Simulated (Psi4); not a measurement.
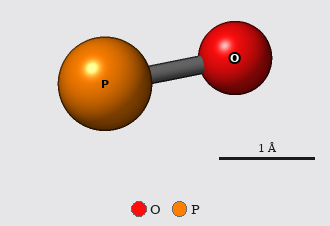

**Figure 1.** The structure (ball-and-stick view, seen at a tilt).

## Run report: PO, excited-state calculation (part 1 of 2)

System: PO (Phosphorus monoxide), multiplicity 2, SMILES O=[P].
Method: EOM-CCSD/jun-cc-pV(D+d)Z, UHF (Psi4 1.11).

The geometry comes from this level: GFN2-xTB.

### The input (op.py)
```python
import psi4

psi4.set_memory('1600 MB')
psi4.set_num_threads(1)
psi4.core.set_output_file('output.dat', False)

with open('op.xyz') as f:
    atoms = ''.join(f.readlines()[2:])
molecule = psi4.geometry('0 2\n' + atoms + 'symmetry c1')

psi4.set_options({
    'reference': 'uhf',
    'scf_type': 'pk',
    'freeze_core': True,
    'roots_per_irrep': [1],
    'num_frozen_uocc': 1,
})

result, w = psi4.energy('eom-ccsd/jun-cc-pV(D+d)Z', return_wfn=True)
print('E =', round(result, 9))
for k, v in sorted(psi4.core.scalar_variables().items()):
    print(f'{k:45s} {v:18.10f}')
```

### File op.xyz
```
2
OP
O      0.000000     0.000000     0.000000
P      0.000000     0.000000     1.455090
```

Machine: 1 thread of Intel Xeon (Sapphire Rapids), 16 GiB of memory available, shared host.

Command:
```bash
python op.py
```

### Output
```
=> Loading Basis Set <=

    Name: JUN-CC-PV(D+D)Z
    Role: ORBITAL
    Keyword: BASIS

         ---------------------------------------------------------
                                   SCF
                              UHF Reference
                        1 Threads,   1525 MiB Core
         ---------------------------------------------------------

  ==> Geometry <==

    Molecular point group: c1
    Full point group: C_inf_v

    Geometry (in Angstrom), charge = 0, multiplicity = 2:

       Center              X                  Y                   Z               Mass
    ------------   -----------------  -----------------  -----------------  -----------------
         O            0.000000000000     0.000000000000    -0.959567409422    15.994914619570
         P            0.000000000000     0.000000000000     0.495522590578    30.973761998420

  Running in c1 symmetry.

  Rotational constants: A = ************  B =      0.75483  C =      0.75483 [cm^-1]
  Rotational constants: A = ************  B =  22629.23788  C =  22629.23788 [MHz]
  Nuclear repulsion =   43.640781862565198

  Charge       = 0
  Multiplicity = 2
  Electrons    = 23
  Nalpha       = 12
  Nbeta        = 11

  ==> Algorithm <==

  SCF Algorithm Type is PK.
  DIIS enabled.
  MOM disabled.
  Fractional occupation disabled.
  Guess Type is SAD.
  Energy threshold   = 1.00e-08
  Density threshold  = 1.00e-08
  Integral threshold = 1.00e-12

  ==> Primary Basis <==

  Basis Set: JUN-CC-PV(D+D)Z
    Blend: JUN-CC-PV(D+D)Z
    Number of shells: 19
    Number of basis functions: 45
    Number of Cartesian functions: 48
    Spherical Harmonics?: true
    Max angular momentum: 2

  ==> Integral Setup <==

  Using in-core PK algorithm.
   Calculation information:
      Number of atoms:                   2
      Number of AO shells:              19
      Number of primitives:             77
      Number of atomic orbitals:        48
      Number of basis functions:        45

      Integral cutoff                 1.00e-12
      Number of threads:                 1

  Performing in-core PK
  Using 1072260 doubles for integral storage.
  We computed 18145 shell quartets total.
  Whereas there are 18145 unique shell quartets.

  ==> DiskJK: Disk-Based J/K Matrices <==

    J tasked:                  Yes
    K tasked:                  Yes
    wK tasked:                  No
    Memory [MiB]:             1144
    Schwarz Cutoff:          1E-12

  Minimum eigenvalue in the overlap matrix is 5.5075218707E-03.
  Reciprocal condition number of the overlap matrix is 1.3547043467E-03.
    Using symmetric orthogonalization.

  ==> Pre-Iterations <==

  SCF Guess: Superposition of Atomic Densities via on-the-fly atomic UHF (no occupation information).

   -------------------------
    Irrep   Nso     Nmo
   -------------------------
     A         45      45
   -------------------------
    Total      45      45
   -------------------------

  ==> Iterations <==

                        Total Energy        Delta E     RMS |[F,P]|

   @UHF iter SAD:  -414.87442642260805   -4.14874e+02   0.00000e+00
   @UHF iter   1:  -415.48789895441575   -6.13473e-01   1.02469e-02 ADIIS/DIIS
   @UHF iter   2:  -415.49803505274031   -1.01361e-02   1.03359e-02 ADIIS/DIIS
   @UHF iter   3:  -415.58296392190999   -8.49289e-02   7.00502e-04 ADIIS/DIIS
   @UHF iter   4:  -415.58404521416850   -1.08129e-03   2.01783e-04 ADIIS/DIIS
   @UHF iter   5:  -415.58416408339656   -1.18869e-04   7.84174e-05 DIIS
   @UHF iter   6:  -415.58419097799424   -2.68946e-05   3.15079e-05 DIIS
   @UHF iter   7:  -415.58419678180093   -5.80381e-06   1.30746e-05 DIIS
   @UHF iter   8:  -415.58419792827794   -1.14648e-06   5.19958e-06 DIIS
   @UHF iter   9:  -415.58419809840086   -1.70123e-07   2.64964e-06 DIIS
   @UHF iter  10:  -415.58419815147477   -5.30739e-08   8.85038e-07 DIIS
   @UHF iter  11:  -415.58419815716820   -5.69344e-09   3.85902e-07 DIIS
   @UHF iter  12:  -415.58419815825442   -1.08622e-09   2.44941e-07 DIIS
   @UHF iter  13:  -415.58419815879984   -5.45413e-10   2.14614e-07 DIIS
   @UHF iter  14:  -415.58419815956489   -7.65056e-10   1.83302e-07 DIIS
   @UHF iter  15:  -415.58419816082954   -1.26465e-09   1.11274e-07 DIIS
   @UHF iter  16:  -415.58419816129577   -4.66230e-10   2.98670e-08 DIIS
   @UHF iter  17:  -415.58419816130953   -1.37561e-11   8.98624e-09 DIIS
  Energy and wave function converged.

  ==> Post-Iterations <==

   @Spin Contamination Metric:   1.573113399E-02
   @S^2 Expected:                7.500000000E-01
   @S^2 Observed:                7.657311340E-01
   @S   Expected:                5.000000000E-01
   @S   Observed:                5.000000000E-01

    Orbital Energies [Eh]
    ---------------------

    Alpha Occupied:

       1A    -80.033985     2A    -20.599887     3A     -7.573123
       4A     -5.472444     5A     -5.463649     6A     -5.463551
       7A     -1.382843     8A     -0.768462     9A     -0.613977
      10A     -0.561532    11A     -0.536899    12A     -0.332811

    Alpha Virtual:

      13A      0.000250    14A      0.067627    15A      0.080418
      16A      0.094031    17A      0.108301    18A      0.213288
      19A      0.253765    20A      0.257209    21A      0.265993
      22A      0.398292    23A      0.577423    24A      0.578883
      25A      0.650428    26A      0.666614    27A      0.696933
      28A      0.704593    29A      0.736832    30A      0.900518
      31A      1.169869    32A      1.419174    33A      1.442481
      34A      1.473931    35A      2.083188    36A      2.924182
      37A      2.924259    38A      3.088993    39A      3.096000
      40A      3.641119    41A      4.168575    42A      4.168748
      43A      4.247043    44A      4.257711    45A      4.410158

    Beta Occupied:

       1A    -80.028630     2A    -20.588328     3A     -7.566806
       4A     -5.461671     5A     -5.460457     6A     -5.446077
       7A     -1.354608     8A     -0.714037     9A     -0.531318
      10A     -0.518824    11A     -0.512946

    Beta Virtual:

      12A      0.011477    13A      0.041063    14A      0.071281
      15A      0.084655    16A      0.112794    17A      0.136004
      18A      0.218546    19A      0.257982    20A      0.264343
      21A      0.278757    22A      0.402571    23A      0.638476
      24A      0.639600    25A      0.672604    26A      0.703064
      27A      0.706673    28A      0.740012    29A      0.775531
      30A      0.911894    31A      1.183053    32A      1.446099
      33A      1.460777    34A      1.483967    35A      2.091970
      36A      2.949422    37A      2.949452    38A      3.099629
      39A      3.117795    40A      3.653791    41A      4.175502
      42A      4.175806    43A      4.247756    44A      4.265484
      45A      4.413651

    Final Occupation by Irrep:
              A
    DOCC [    11 ]
    SOCC [     1 ]
    NA   [    12 ]
    NB   [    11 ]

  @UHF Final Energy:  -415.58419816130953

   => Energetics <=

    Nuclear Repulsion Energy =             43.6407818625651984
    One-Electron Energy =                -661.4630954934358442
    Two-Electron Energy =                 202.2381154695611940
    Total Energy =                       -415.5841981613094731

  UHF NO Occupations:
  HONO-2 :   10  A 1.9972579
  HONO-1 :   11  A 1.9950966
  HONO-0 :   12  A 1.0000000
  LUNO+0 :   13  A 0.0049034
  LUNO+1 :   14  A 0.0027421
  LUNO+2 :   15  A 0.0001106
  LUNO+3 :   16  A 0.0001017

Computation Completed

Properties will be evaluated at   0.000000,   0.000000,   0.000000 [a0]

Properties computed using the SCF density matrix

 Multipole Moments:

 ------------------------------------------------------------------------------------
     Multipole            Electronic (a.u.)      Nuclear  (a.u.)        Total (a.u.)
 ------------------------------------------------------------------------------------

 L = 1.  Multiply by 2.5417464519 to convert [e a0] to [Debye]
 Dipole X            :          0.0000000            0.0000000            0.0000000
 Dipole Y            :         -0.0000000            0.0000000           -0.0000000
 Dipole Z            :          1.5139434           -0.4605270            1.0534164
 Magnitude           :                                                    1.0534164

 ------------------------------------------------------------------------------------

	total time  =          1 seconds =       0.02 minutes
 MINTS: Wrapper to libmints.

   Calculation information:
      Number of threads:                 1
      Number of atoms:                   2
      Number of AO shells:              19
      Number of SO shells:              19
      Number of primitives:             77
      Number of atomic orbitals:        48
      Number of basis functions:        45

      Number of irreps:                  1
      Integral cutoff                 1.00e-12
      Number of functions per irrep: [  45 ]

 OEINTS: Overlap, kinetic, potential, dipole, and quadrupole integrals
         stored in file 35.

      Computing two-electron integrals...done
      Computed 121600 non-zero two-electron integrals.
        Stored in file 33.

	Wfn Parameters:
	--------------------
	Wavefunction         = CCSD
	Number of irreps     = 1
	Number of MOs        = 45
	Number of active MOs = 38
	AO-Basis             = NONE
	Semicanonical        = false
	Reference            = UHF
	Print Level          = 1

	IRREP	# MOs	# FZDC	# DOCC	# SOCC	# VIRT	# FZVR
	-----	-----	------	------	------	------	------
	 A	   45	    6	    5	    1	    32	    1
	Transforming integrals...
	IWL integrals will be deleted.
	(OO|OO)...
	Presorting SO-basis two-electron integrals.
	Sorting File: SO Ints (nn|nn) nbuckets = 1
	Constructing frozen core operators
	Starting AA/AB first half-transformation.
	Sorting AA/AB half-transformed integrals.
	Starting BB first half-transformation.
	Sorting BB half-transformed integrals.
	First half integral transformation complete.
	Starting AA second half-transformation.
	Starting AB second half-transformation.
	Starting BB second half-transformation.
	Two-electron integral transformation complete.
	(OO|OV)...
	Starting AA second half-transformation.
	Starting AB second half-transformation.
	Starting BB second half-transformation.
	Two-electron integral transformation complete.
	(OO|VV)...
	Starting AA second half-transformation.
	Starting AB second half-transformation.
	Starting BB second half-transformation.
	Two-electron integral transformation complete.
	(OV|OO)...
	Starting AA/AB first half-transformation.
	Sorting AA/AB half-transformed integrals.
	Starting BB first half-transformation.
	Sorting BB half-transformed integrals.
	First half integral transformation complete.
	Starting AA second half-transformation.
	Starting AB second half-transformation.
	Starting BB second half-transformation.
	Two-electron integral transformation complete.
	(OV|OV)...
	Starting AA second half-transformation.
	Starting AB second half-transformation.
	Starting BB second half-transformation.
	Two-electron integral transformation complete.
	(OV|VV)...
	Starting AA second half-transformation.
	Starting AB second half-transformation.
	Starting BB second half-transformation.
	Two-electron integral transformation complete.
	(VV|OO)...
	Starting AA/AB first half-transformation.
	Sorting AA/AB half-transformed integrals.
	Starting BB first half-transformation.
	Sorting BB half-transformed integrals.
	First half integral transformation complete.
	Starting AA second half-transformation.
	Starting AB second half-transformation.
	Starting BB second half-transformation.
	Two-electron integral transformation complete.
	(VV|OV)...
	Starting AA second half-transformation.
	Starting AB second half-transformation.
	Starting BB second half-transformation.
	Two-electron integral transformation complete.
	(VV|VV)...
	Starting AA second half-transformation.
	Starting AB second half-transformation.
	Starting BB second half-transformation.
	Two-electron integral transformation complete.
	Frozen core energy     =   -426.19473853945362

	Size of irrep 0 of <AB|CD> integrals:      0.246 (MW) /      1.968 (MB)
	Total:                                     0.246 (MW) /      1.968 (MB)

	Size of irrep 0 of <ab|cd> integrals:      0.279 (MW) /      2.230 (MB)
	Total:                                     0.279 (MW) /      2.230 (MB)

	Size of irrep 0 of <Ab|Cd> integrals:      1.115 (MW) /      8.921 (MB)
	Total:                                     1.115 (MW) /      8.921 (MB)

	Size of irrep 0 of <IA|BC> integrals:      0.197 (MW) /      1.573 (MB)
	Total:                                     0.197 (MW) /      1.573 (MB)

	Size of irrep 0 of <ia|bc> integrals:      0.180 (MW) /      1.437 (MB)
	Total:                                     0.180 (MW) /      1.437 (MB)

	Size of irrep 0 of <Ia|Bc> integrals:      0.209 (MW) /      1.673 (MB)
	Total:                                     0.209 (MW) /      1.673 (MB)

	Size of irrep 0 of <iA|bC> integrals:      0.169 (MW) /      1.352 (MB)
	Total:                                     0.169 (MW) /      1.352 (MB)

	Size of irrep 0 of tIjAb amplitudes:       0.032 (MW) /      0.253 (MB)
	Total:                                     0.032 (MW) /      0.253 (MB)

	Nuclear Rep. energy          =     43.64078186256520
	SCF energy                   =   -415.58419816130953
	One-electron energy          =    -58.23222609260010
	Two-electron (AA) energy     =      6.04069735116877
	Two-electron (BB) energy     =      4.35047458231513
	Two-electron (AB) energy     =     14.81081267469426
	Two-electron energy          =     25.20198460817816
	Reference energy             =   -415.58419816131038

	total time  =          1 seconds =       0.02 minutes
            **************************
            *                        *
            *        CCENERGY        *
            *                        *
            **************************

    Nuclear Rep. energy (wfn)     =   43.640781862565198
    SCF energy          (wfn)     = -415.584198161309530
    Reference energy    (file100) = -415.584198161310383

    Input parameters:
    -----------------
    Wave function   =     CCSD
    Reference wfn   =     UHF
    Brueckner       =     No
    Memory (Mbytes) =     1600.0
    Maxiter         =     50
    R_Convergence   =     1.0e-07
    E_Convergence   =     1.0e-06
    Restart         =     Yes
    DIIS            =     Yes
    AO Basis        =     NONE
    ABCD            =     NEW
    Cache Level     =     2
    Cache Type      =     LRU
    Print Level     =     1
    Num. of threads =     1
    # Amps to Print =     10
    Print MP2 Amps? =     No
    Analyze T2 Amps =     No
    Print Pair Ener =     No
    Local CC        =     No
    SCS-MP2         =     False
    SCSN-MP2        =     False
    SCS-CCSD        =     False
```

The Psi4 run behind this (2 atoms in its input) took 7.5 s of wall time on one thread of Intel Xeon Platinum 8488C (Sapphire Rapids). The machine was shared with other jobs, which can slow a run.
